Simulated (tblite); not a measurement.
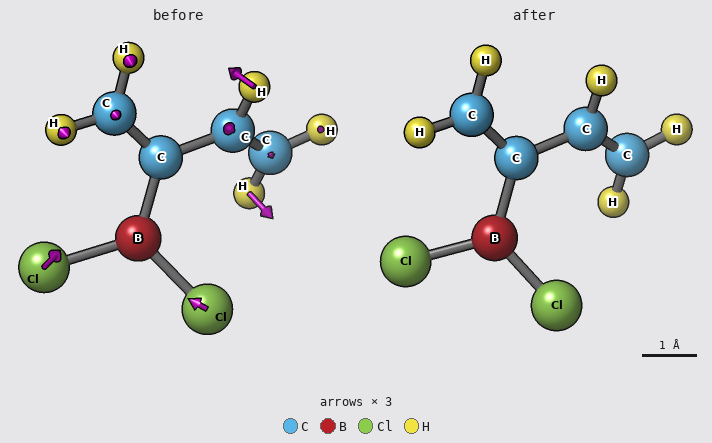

The structure of C₄H₅BCl₂ before (left) and after (right) a relaxation, at one scale. The purple arrows give the displacements, 3 times their true length.

A ball-and-stick model, seen at a tilt.

Level of theory: GFN2-xTB geometry optimisation, gas phase (tblite 0.8.0). 

Q: What changed between the two?

A: The largest moves after the best rigid fit, 0.26 Å, are those of H atoms. Largest moves by element: H 0.26 Å, Cl 0.23 Å, C 0.12 Å, B 0.01 Å. Among the contacts that change: B–Cl 1.859 → 1.719 Å, B–C 1.591 → 1.569 Å, C–C 1.345 → 1.326 Å, C–H 1.092 → 1.078 Å. Among the angles between lasting bonds that change: C–C–H 118.9° → 114.7°, C–C–C 123.1° → 125.9°, H–C–H 118.7° → 116.3°. The energy falls by 34.9 kJ/mol in 57 geometry steps.

Cost: the GFN2-xTB geometry optimisation behind this (12 atoms in its input) needed 0.38 s (wall time) on one thread of Arm Neoverse V1, with a peak memory of 0.18 GiB. The host was shared with other jobs, which can slow a run.
